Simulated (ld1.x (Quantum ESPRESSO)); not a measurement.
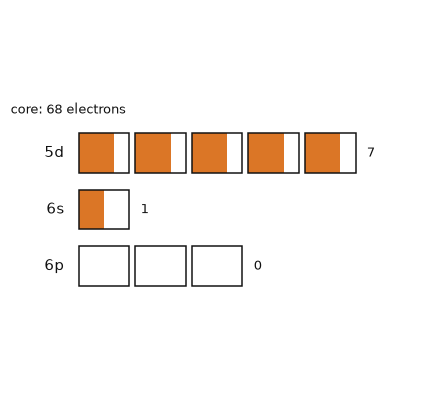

The valence shells of the reference configuration: a box for each of the 2l + 1 orbitals, shaded by the share of the shell that is filled, with the electron count at the right.

# Pseudopotential generation for Ir (part 1 of 2)

Iridium (Ir, Z = 77), core [Xe] 4f14, reference valence 5d7 6s1 6p0 (an ion of charge +1), valence charge 9. Computed at this level: TM semilocal potential, LDA (PZ), scalar-relativistic, made with ld1.x (Quantum ESPRESSO) 7.5.

## Output
```
     Program LD1 v.7.5
     --------------------------- All-electron run ----------------------------

     Ir
     scalar relativistic calculation

     atomic number is 77.00
     dft =PZ   lsd =0 sic =0 latt =0  beta=0.20 tr2=1.0E-14
     Exchange-correlation= PZ
                           (   1   1   0   0   0   0   0)
     mesh =1277 r(mesh) = 100.10249 a.u. xmin = -7.00 dx = 0.01250
     1 Ry =  13.60569312 eV, c = 137.03599908

     n l     nl                  e(Ry)          e(Ha)          e(eV)
     1 0     1S 1( 2.00)     -5592.1327     -2796.0664    -76084.8418
     2 0     2S 1( 2.00)      -978.8508      -489.4254    -13317.9436
     2 1     2P 1( 6.00)      -850.7171      -425.3585    -11574.5958
     3 0     3S 1( 2.00)      -229.3876      -114.6938     -3120.9774
     3 1     3P 1( 6.00)      -191.9299       -95.9649     -2611.3388
     4 0     4S 1( 2.00)       -49.3702       -24.6851      -671.7158
     4 1     4P 1( 6.00)       -37.0818       -18.5409      -504.5234
     3 2     3D 1(10.00)      -150.6483       -75.3241     -2049.6741
     5 0     5S 1( 2.00)        -7.8407        -3.9204      -106.6782
     5 1     5P 1( 6.00)        -4.6542        -2.3271       -63.3230
     4 2     4D 1(10.00)       -21.9940       -10.9970      -299.2431
     4 3     4F 1(14.00)        -5.2121        -2.6061       -70.9143
     5 2     5D 1( 7.00)        -1.1455        -0.5727       -15.5850
     6 0     6S 1( 1.00)        -1.0228        -0.5114       -13.9163
     6 1     6P 1( 0.00)        -0.5457        -0.2728        -7.4245

     final scf error:  9.4E-15 reached in  30 iterations

     Etot =  -35634.255176 Ry,  -17817.127588 Ha, -484828.740597 eV

     Ekin =   39617.273725 Ry,   19808.636863 Ha,  539020.468678 eV
     Encl =  -88404.269622 Ry,  -44202.134811 Ha,-1202801.363244 eV
     Eh   =   13824.317878 Ry,    6912.158939 Ha,  188089.426678 eV
     Exc  =    -671.577157 Ry,    -335.788579 Ha,   -9137.272708 eV

     normalization and overlap integrals

     s(1S/1S) =  1.000000  <r> =   0.0174  <r2> =    0.0004  r(max) =   0.0108
     s(2S/2S) =  1.000000  <r> =   0.0736  <r2> =    0.0064  r(max) =   0.0620
     s(2P/2P) =  1.000000  <r> =   0.0663  <r2> =    0.0054  r(max) =   0.0514
     s(3S/3S) =  1.000000  <r> =   0.1906  <r2> =    0.0415  r(max) =   0.1749
     s(3P/3P) =  1.000000  <r> =   0.1914  <r2> =    0.0425  r(max) =   0.1749
     s(4S/4S) =  1.000000  <r> =   0.4236  <r2> =    0.2025  r(max) =   0.3990
     s(4P/4P) =  1.000000  <r> =   0.4508  <r2> =    0.2311  r(max) =   0.4195
     s(3D/3D) =  1.000000  <r> =   0.1733  <r2> =    0.0352  r(max) =   0.1414
     s(5S/5S) =  1.000000  <r> =   0.9768  <r2> =    1.0714  r(max) =   0.8880
     s(5P/5P) =  1.000000  <r> =   1.1329  <r2> =    1.4535  r(max) =   1.0062
     s(4D/4D) =  1.000000  <r> =   0.4787  <r2> =    0.2651  r(max) =   0.4247
     s(4F/4F) =  1.000000  <r> =   0.5352  <r2> =    0.3511  r(max) =   0.3940
     s(5D/5D) =  1.000000  <r> =   1.6720  <r2> =    3.3155  r(max) =   1.2920
     s(6S/6S) =  1.000000  <r> =   2.6858  <r2> =    8.1425  r(max) =   2.3249
     s(6P/6P) =  1.000000  <r> =   3.5705  <r2> =   14.4800  r(max) =   3.0228

     ------------------------ End of All-electron run ------------------------

     --------------------- Generating NC pseudopotential ---------------------

      Generating local pot.: lloc=2, matching radius rcloc =   2.2000

      Computing core charge for nlcc:

       r > 1.20 : true rho core
      Core charge pseudized with two Bessel functions
      Integrated core pseudo-charge :  18.05

      Wfc   6S  rcut= 1.701  Using Troullier-Martins method

      Wfc   6P  rcut= 2.538  Using Troullier-Martins method

     ------------------- End of pseudopotential generation -------------------

     --------------------------- All-electron run ----------------------------

     Ir
     scalar relativistic calculation

     atomic number is 77.00
     dft =PZ   lsd =0 sic =0 latt =0  beta=0.20 tr2=1.0E-14
     Exchange-correlation= PZ
                           (   1   1   0   0   0   0   0)
     mesh =1277 r(mesh) = 100.10249 a.u. xmin = -7.00 dx = 0.01250
     1 Ry =  13.60569312 eV, c = 137.03599908

     n l     nl                  e(Ry)          e(Ha)          e(eV)
     1 0     1S 1( 2.00)     -5592.1327     -2796.0664    -76084.8418
     2 0     2S 1( 2.00)      -978.8508      -489.4254    -13317.9436
     2 1     2P 1( 6.00)      -850.7171      -425.3585    -11574.5958
     3 0     3S 1( 2.00)      -229.3876      -114.6938     -3120.9774
     3 1     3P 1( 6.00)      -191.9299       -95.9649     -2611.3388
     4 0     4S 1( 2.00)       -49.3702       -24.6851      -671.7158
     4 1     4P 1( 6.00)       -37.0818       -18.5409      -504.5234
     3 2     3D 1(10.00)      -150.6483       -75.3241     -2049.6741
     5 0     5S 1( 2.00)        -7.8407        -3.9204      -106.6782
     5 1     5P 1( 6.00)        -4.6542        -2.3271       -63.3230
     4 2     4D 1(10.00)       -21.9940       -10.9970      -299.2431
     4 3     4F 1(14.00)        -5.2121        -2.6061       -70.9143
     5 2     5D 1( 7.00)        -1.1455        -0.5727       -15.5850
     6 0     6S 1( 1.00)        -1.0228        -0.5114       -13.9163
     6 1     6P 1( 0.00)        -0.5457        -0.2728        -7.4245

     final scf error:  9.4E-15 reached in  30 iterations

     Etot =  -35634.255176 Ry,  -17817.127588 Ha, -484828.740597 eV

     Ekin =   39617.273725 Ry,   19808.636863 Ha,  539020.468678 eV
     Encl =  -88404.269622 Ry,  -44202.134811 Ha,-1202801.363244 eV
     Eh   =   13824.317878 Ry,    6912.158939 Ha,  188089.426678 eV
     Exc  =    -671.577157 Ry,    -335.788579 Ha,   -9137.272708 eV

     normalization and overlap integrals

     s(1S/1S) =  1.000000  <r> =   0.0174  <r2> =    0.0004  r(max) =   0.0108
     s(2S/2S) =  1.000000  <r> =   0.0736  <r2> =    0.0064  r(max) =   0.0620
     s(2P/2P) =  1.000000  <r> =   0.0663  <r2> =    0.0054  r(max) =   0.0514
     s(3S/3S) =  1.000000  <r> =   0.1906  <r2> =    0.0415  r(max) =   0.1749
     s(3P/3P) =  1.000000  <r> =   0.1914  <r2> =    0.0425  r(max) =   0.1749
     s(4S/4S) =  1.000000  <r> =   0.4236  <r2> =    0.2025  r(max) =   0.3990
     s(4P/4P) =  1.000000  <r> =   0.4508  <r2> =    0.2311  r(max) =   0.4195
     s(3D/3D) =  1.000000  <r> =   0.1733  <r2> =    0.0352  r(max) =   0.1414
     s(5S/5S) =  1.000000  <r> =   0.9768  <r2> =    1.0714  r(max) =   0.8880
     s(5P/5P) =  1.000000  <r> =   1.1329  <r2> =    1.4535  r(max) =   1.0062
     s(4D/4D) =  1.000000  <r> =   0.4787  <r2> =    0.2651  r(max) =   0.4247
     s(4F/4F) =  1.000000  <r> =   0.5352  <r2> =    0.3511  r(max) =   0.3940
     s(5D/5D) =  1.000000  <r> =   1.6720  <r2> =    3.3155  r(max) =   1.2920
     s(6S/6S) =  1.000000  <r> =   2.6858  <r2> =    8.1425  r(max) =   2.3249
     s(6P/6P) =  1.000000  <r> =   3.5705  <r2> =   14.4800  r(max) =   3.0228

     ------------------------ End of All-electron run ------------------------

     Computing logarithmic derivative in   2.75237
     Computing logarithmic derivative in   2.75237
     Computing the partial wave expansion
     R is outside the sphere for l=    0 j= 0.00
     R is outside the sphere for l=    1 j= 0.00
       no projector for channel:   2

     ---------------------- Testing the pseudopotential ----------------------

     Ir
     scalar relativistic calculation

     atomic number is 77.00   valence charge is  9.00
     dft =PZ   lsd =0 sic =0 latt =0  beta=0.20 tr2=1.0E-14
     mesh =1277 r(mesh) = 100.10249 xmin = -7.00 dx = 0.01250

     n l     nl             e AE (Ry)        e PS (Ry)    De AE-PS (Ry)
     3 2     5D   1( 7.00)       -1.14548       -1.14548        0.00000
     1 0     6S   1( 1.00)       -1.02283       -1.02282       -0.00001
     2 1     6P   1( 0.00)       -0.54569       -0.54569       -0.00000

     eps = 6.1E-15  iter = 12

     Etot =  -35634.255176 Ry,  -17817.127588 Ha, -484828.740597 eV
     Etotps =   -77.470834 Ry,     -38.735417 Ha,   -1054.044389 eV

     Ekin =      31.471294 Ry,      15.735647 Ha,     428.188773 eV
     Encl =     -94.510575 Ry,     -47.255288 Ha,   -1285.881886 eV
     Ehrt =      32.319973 Ry,      16.159987 Ha,     439.735641 eV
     Ecxc =     -47.430773 Ry,     -23.715387 Ha,    -645.328544 eV
     (Ecc =     -37.099921 Ry,     -18.549960 Ha,    -504.770135 eV)
     Epseu=       0.679247 Ry,       0.339624 Ha,       9.241628 eV

     ---------------------- End of pseudopotential test ----------------------
```

## Output of the test run (extracts)
```
     ---------------------- Testing the pseudopotential ----------------------

     Ir
     scalar relativistic calculation

     atomic number is 77.00   valence charge is  9.00
     dft =PZ   lsd =0 sic =0 latt =0  beta=0.20 tr2=1.0E-14
     mesh =1277 r(mesh) = 100.10249 xmin = -7.00 dx = 0.01250

     n l     nl             e AE (Ry)        e PS (Ry)    De AE-PS (Ry)
     3 2     5D   1( 7.00)       -1.14548       -1.14548        0.00000
     1 0     6S   1( 1.00)       -1.02283       -1.02282       -0.00001
     2 1     6P   1( 0.00)       -0.54569       -0.54569       -0.00000

     eps = 8.8E-15  iter = 14

     Etot =  -35634.255176 Ry,  -17817.127588 Ha, -484828.740597 eV
     Etotps =   -77.470833 Ry,     -38.735416 Ha,   -1054.044376 eV

     Ekin =      31.471295 Ry,      15.735647 Ha,     428.188779 eV
     Encl =     -94.510575 Ry,     -47.255287 Ha,   -1285.881876 eV
     Ehrt =      32.319973 Ry,      16.159987 Ha,     439.735636 eV
     Ecxc =     -47.430773 Ry,     -23.715387 Ha,    -645.328543 eV
     (Ecc =     -37.099921 Ry,     -18.549960 Ha,    -504.770135 eV)
     Epseu=       0.679247 Ry,       0.339624 Ha,       9.241627 eV

     ---------------------- End of pseudopotential test ----------------------

     ---------------------- Testing the pseudopotential ----------------------

     Ir
     scalar relativistic calculation

     atomic number is 77.00   valence charge is  9.00
     dft =PZ   lsd =0 sic =0 latt =0  beta=0.20 tr2=1.0E-14
     mesh =1277 r(mesh) = 100.10249 xmin = -7.00 dx = 0.01250

     n l     nl             e AE (Ry)        e PS (Ry)    De AE-PS (Ry)
     3 2     5D   1( 7.00)       -0.54068       -0.54273        0.00206
     1 0     6S   1( 2.00)       -0.48448       -0.48471        0.00023
     2 1     6P   1( 0.00)       -0.09933       -0.09933       -0.00000

     eps = 7.4E-15  iter = 18

     Etot =  -35635.003759 Ry,  -17817.501879 Ha, -484838.925575 eV
     Etotps =   -78.219766 Ry,     -39.109883 Ha,   -1064.234127 eV
     dEtot_ae =      -0.748582 Ry
     dEtot_ps =      -0.748933 Ry,   Delta E=       0.000351 Ry

     Ekin =      30.983692 Ry,      15.491846 Ha,     421.554612 eV
     Encl =     -99.898117 Ry,     -49.949059 Ha,   -1359.183128 eV
     Ehrt =      37.486379 Ry,      18.743190 Ha,     510.028171 eV
     Ecxc =     -47.873353 Ry,     -23.936677 Ha,    -651.350151 eV
     (Ecc =     -37.099921 Ry,     -18.549960 Ha,    -504.770135 eV)
     Epseu=       1.081633 Ry,       0.540817 Ha,      14.716370 eV

     ---------------------- End of pseudopotential test ----------------------

     ---------------------- Testing the pseudopotential ----------------------

     Ir
     scalar relativistic calculation

     atomic number is 77.00   valence charge is  9.00
     dft =PZ   lsd =0 sic =0 latt =0  beta=0.20 tr2=1.0E-14
     mesh =1277 r(mesh) = 100.10249 xmin = -7.00 dx = 0.01250

     n l     nl             e AE (Ry)        e PS (Ry)    De AE-PS (Ry)
     3 2     5D   1( 7.00)       -1.81603       -1.81678        0.00075
     1 0     6S   1( 0.00)       -1.60789       -1.60984        0.00195
     2 1     6P   1( 0.00)       -1.04838       -1.04941        0.00103

     eps = 2.9E-16  iter =  9

     Etot =  -35632.943230 Ry,  -17816.471615 Ha, -484810.890654 eV
     Etotps =   -76.157922 Ry,     -38.078961 Ha,   -1036.181313 eV
     dEtot_ae =       1.311947 Ry
     dEtot_ps =       1.312911 Ry,   Delta E=      -0.000964 Ry

     Ekin =      31.957775 Ry,      15.978888 Ha,     434.807685 eV
     Encl =     -88.373422 Ry,     -44.186711 Ha,   -1202.381654 eV
     Ehrt =      27.182651 Ry,      13.591325 Ha,     369.838806 eV
     Ecxc =     -46.924926 Ry,     -23.462463 Ha,    -638.446150 eV
     (Ecc =     -37.099921 Ry,     -18.549960 Ha,    -504.770135 eV)

     ---------------------- End of pseudopotential test ----------------------

     ---------------------- Testing the pseudopotential ----------------------

     Ir
     scalar relativistic calculation

     atomic number is 77.00   valence charge is  9.00
     dft =PZ   lsd =0 sic =0 latt =0  beta=0.20 tr2=1.0E-14
     mesh =1277 r(mesh) = 100.10249 xmin = -7.00 dx = 0.01250

     n l     nl             e AE (Ry)        e PS (Ry)    De AE-PS (Ry)
     3 2     5D   1( 6.00)       -2.73329       -2.74639        0.01310  !
     1 0     6S   1( 0.00)       -2.33844       -2.35929        0.02085  !
     2 1     6P   1( 0.00)       -1.67704       -1.67936        0.00232

     eps = 8.2E-15  iter =  9

     Etot =  -35630.676362 Ry,  -17815.338181 Ha, -484780.048339 eV
     Etotps =   -73.884435 Ry,     -36.942218 Ha,   -1005.248952 eV
     dEtot_ae =       3.578815 Ry
     dEtot_ps =       3.586398 Ry,   Delta E=      -0.007583 Ry

     Ekin =      29.596180 Ry,      14.798090 Ha,     402.676540 eV
     Encl =     -78.557767 Ry,     -39.278884 Ha,   -1068.832875 eV
     Ehrt =      20.967145 Ry,      10.483573 Ha,     285.272547 eV
     Ecxc =     -45.889993 Ry,     -22.944997 Ha,    -624.365164 eV
     (Ecc =     -37.099921 Ry,     -18.549960 Ha,    -504.770135 eV)

     ---------------------- End of pseudopotential test ----------------------

     ---------------------- Testing the pseudopotential ----------------------

     Ir
     scalar relativistic calculation

     atomic number is 77.00   valence charge is  9.00
     dft =PZ   lsd =0 sic =0 latt =0  beta=0.20 tr2=1.0E-14
     mesh =1277 r(mesh) = 100.10249 xmin = -7.00 dx = 0.01250

     n l     nl             e AE (Ry)        e PS (Ry)    De AE-PS (Ry)
     3 2     5D   1( 7.00)       -1.25555       -1.25832        0.00278
     1 0     6S   1( 0.00)       -1.10256       -1.10338        0.00082
     2 1     6P   1( 1.00)       -0.61126       -0.61077       -0.00050

     eps = 2.8E-15  iter = 11

     Etot =  -35633.771756 Ry,  -17816.885878 Ha, -484822.163329 eV
     Etotps =   -76.986789 Ry,     -38.493394 Ha,   -1047.458622 eV
     dEtot_ae =       0.483420 Ry
     dEtot_ps =       0.484044 Ry,   Delta E=      -0.000624 Ry

     Ekin =      31.859078 Ry,      15.929539 Ha,     433.464842 eV
     Encl =     -93.341788 Ry,     -46.670894 Ha,   -1269.979727 eV
     Ehrt =      31.420166 Ry,      15.710083 Ha,     427.493143 eV
     Ecxc =     -47.245271 Ry,     -23.622636 Ha,    -642.804665 eV
     (Ecc =     -37.099921 Ry,     -18.549960 Ha,    -504.770135 eV)
     Epseu=       0.321026 Ry,       0.160513 Ha,       4.367785 eV

     ---------------------- End of pseudopotential test ----------------------

     ---------------------- Testing the pseudopotential ----------------------

     Ir
     scalar relativistic calculation

     atomic number is 77.00   valence charge is  9.00
     dft =PZ   lsd =0 sic =0 latt =0  beta=0.20 tr2=1.0E-14
     mesh =1277 r(mesh) = 100.10249 xmin = -7.00 dx = 0.01250

     n l     nl             e AE (Ry)        e PS (Ry)    De AE-PS (Ry)
     3 2     5D   1( 7.00)       -0.78066       -0.78563        0.00497
     1 0     6S   1( 0.00)       -0.65814       -0.65924        0.00111
     2 1     6P   1( 2.00)       -0.22001       -0.21967       -0.00034

     eps = 8.4E-15  iter = 10

     Etot =  -35634.181250 Ry,  -17817.090625 Ha, -484827.734776 eV
     Etotps =   -77.395959 Ry,     -38.697979 Ha,   -1053.025666 eV
     dEtot_ae =       0.073926 Ry
     dEtot_ps =       0.074874 Ry,   Delta E=      -0.000947 Ry

     Ekin =      31.822057 Ry,      15.911029 Ha,     432.961144 eV
     Encl =     -97.544121 Ry,     -48.772061 Ha,   -1327.155376 eV
     Ehrt =      35.407846 Ry,      17.703923 Ha,     481.748293 eV
     Ecxc =     -47.540001 Ry,     -23.770000 Ha,    -646.814660 eV
     (Ecc =     -37.099921 Ry,     -18.549960 Ha,    -504.770135 eV)
     Epseu=       0.458259 Ry,       0.229130 Ha,       6.234934 eV

     ---------------------- End of pseudopotential test ----------------------

     ---------------------- Testing the pseudopotential ----------------------

     Ir
     scalar relativistic calculation

     atomic number is 77.00   valence charge is  9.00
     dft =PZ   lsd =0 sic =0 latt =0  beta=0.20 tr2=1.0E-14
     mesh =1277 r(mesh) = 100.10249 xmin = -7.00 dx = 0.01250

     n l     nl             e AE (Ry)        e PS (Ry)    De AE-PS (Ry)
     3 2     5D   1( 6.00)       -1.30504       -1.30395       -0.00108
     1 0     6S   1( 2.00)       -1.09892       -1.09657       -0.00236
     2 1     6P   1( 0.00)       -0.59166       -0.58812       -0.00354

     eps = 8.5E-15  iter = 17

     Etot =  -35634.091382 Ry,  -17817.045691 Ha, -484826.512055 eV
     Etotps =   -77.306099 Ry,     -38.653050 Ha,   -1051.803061 eV
     dEtot_ae =       0.163795 Ry
     dEtot_ps =       0.164734 Ry,   Delta E=      -0.000939 Ry

     Ekin =      29.046347 Ry,      14.523174 Ha,     395.195690 eV
     Encl =     -92.085004 Ry,     -46.042502 Ha,   -1252.880305 eV
     Ehrt =      31.155448 Ry,      15.577724 Ha,     423.891463 eV
     Ecxc =     -47.095053 Ry,     -23.547526 Ha,    -640.760836 eV
     (Ecc =     -37.099921 Ry,     -18.549960 Ha,    -504.770135 eV)
     Epseu=       1.672162 Ry,       0.836081 Ha,      22.750927 eV

     ---------------------- End of pseudopotential test ----------------------

     ---------------------- Testing the pseudopotential ----------------------

     Ir
     scalar relativistic calculation

     atomic number is 77.00   valence charge is  9.00
     dft =PZ   lsd =0 sic =0 latt =0  beta=0.20 tr2=1.0E-14
     mesh =1277 r(mesh) = 100.10249 xmin = -7.00 dx = 0.01250

     n l     nl             e AE (Ry)        e PS (Ry)    De AE-PS (Ry)
     3 2     5D   1( 7.00)       -0.67000       -0.67246        0.00246
     1 0     6S   1( 1.00)       -0.58017       -0.58040        0.00024
     2 1     6P   1( 1.00)       -0.16860       -0.16843       -0.00017

     eps = 6.7E-15  iter = 18

     Etot =  -35634.606251 Ry,  -17817.303125 Ha, -484833.517204 eV
     Etotps =   -77.821878 Ry,     -38.910939 Ha,   -1058.820589 eV
     dEtot_ae =      -0.351074 Ry
     dEtot_ps =      -0.351045 Ry,   Delta E=      -0.000029 Ry

     Ekin =      31.405562 Ry,      15.702781 Ha,     427.294438 eV
     Encl =     -98.676187 Ry,     -49.338093 Ha,   -1342.557918 eV
     Ehrt =      36.352169 Ry,      18.176085 Ha,     494.596461 eV
     Ecxc =     -47.699828 Ry,     -23.849914 Ha,    -648.989228 eV
     (Ecc =     -37.099921 Ry,     -18.549960 Ha,    -504.770135 eV)
     Epseu=       0.796406 Ry,       0.398203 Ha,      10.835658 eV

     ---------------------- End of pseudopotential test ----------------------

     ---------------------- Testing the pseudopotential ----------------------

     Ir
     scalar relativistic calculation

     atomic number is 77.00   valence charge is  9.00
     dft =PZ   lsd =1 sic =0 latt =0  beta=0.20 tr2=1.0E-14
     mesh =1277 r(mesh) = 100.10249 xmin = -7.00 dx = 0.01250

     n l     nl             e AE (Ry)        e PS (Ry)    De AE-PS (Ry)
     3 2     5D   1( 5.00)       -1.20154       -1.20281        0.00127
     1 0     6S   1( 1.00)       -1.06813       -1.06852        0.00039
     2 1     6P   1( 0.00)       -0.57486       -0.57625        0.00139
     3 2     5D   2( 2.00)       -1.05894       -1.05863       -0.00030
     1 0     6S   2( 0.00)       -0.94994       -0.94987       -0.00007
     2 1     6P   2( 0.00)       -0.49656       -0.49520       -0.00136

     eps = 2.6E-15  iter = 17

     Etot =  -35634.389582 Ry,  -17817.194791 Ha, -484830.569275 eV
     Etotps =   -77.606645 Ry,     -38.803322 Ha,   -1055.892195 eV
     dEtot_ae =      -0.134405 Ry
     dEtot_ps =      -0.135812 Ry,   Delta E=       0.001407 Ry

     Ekin =      31.505057 Ry,      15.752528 Ha,     428.648131 eV
     Encl =     -94.600906 Ry,     -47.300453 Ha,   -1287.110899 eV
     Ehrt =      32.385437 Ry,      16.192718 Ha,     440.626314 eV
     Ecxc =     -47.580444 Ry,     -23.790222 Ha,    -647.364914 eV
     (Ecc =     -37.099921 Ry,     -18.549960 Ha,    -504.770135 eV)
     Epseu=       0.684212 Ry,       0.342106 Ha,       9.309173 eV

     ---------------------- End of pseudopotential test ----------------------

     ---------------------- Testing the pseudopotential ----------------------

     Ir
     scalar relativistic calculation

     atomic number is 77.00   valence charge is  9.00
     dft =PZ   lsd =1 sic =0 latt =0  beta=0.20 tr2=1.0E-14
     mesh =1277 r(mesh) = 100.10249 xmin = -7.00 dx = 0.01250

     n l     nl             e AE (Ry)        e PS (Ry)    De AE-PS (Ry)
     3 2     5D   1( 5.00)       -0.58973       -0.59240        0.00267
     1 0     6S   1( 1.00)       -0.51013       -0.51068        0.00055
     2 1     6P   1( 0.00)       -0.10880       -0.10942        0.00063
     3 2     5D   2( 2.00)       -0.47646       -0.47776        0.00130
     1 0     6S   2( 1.00)       -0.45277       -0.45274       -0.00003
     2 1     6P   2( 0.00)       -0.08893       -0.08845       -0.00048

     eps = 9.0E-15  iter = 24

     Etot =  -35635.088408 Ry,  -17817.544204 Ha, -484840.077293 eV
     Etotps =   -78.305486 Ry,     -39.152743 Ha,   -1065.400415 eV
     dEtot_ae =      -0.833232 Ry
     dEtot_ps =      -0.834653 Ry,   Delta E=       0.001422 Ry

     Ekin =      31.559367 Ry,      15.779684 Ha,     429.387069 eV
     Encl =     -99.973870 Ry,     -49.986935 Ha,   -1360.213792 eV
     Ehrt =      37.519659 Ry,      18.759830 Ha,     510.480972 eV
     Ecxc =     -47.972422 Ry,     -23.986211 Ha,    -652.698051 eV
     (Ecc =     -37.099921 Ry,     -18.549960 Ha,    -504.770135 eV)
     Epseu=       0.561779 Ry,       0.280889 Ha,       7.643387 eV

     ---------------------- End of pseudopotential test ----------------------
```

(Continued in part 2.) Outcome of the run: generated.

The calculation behind this took 1.7 s (wall time) on one thread (processor not recorded).
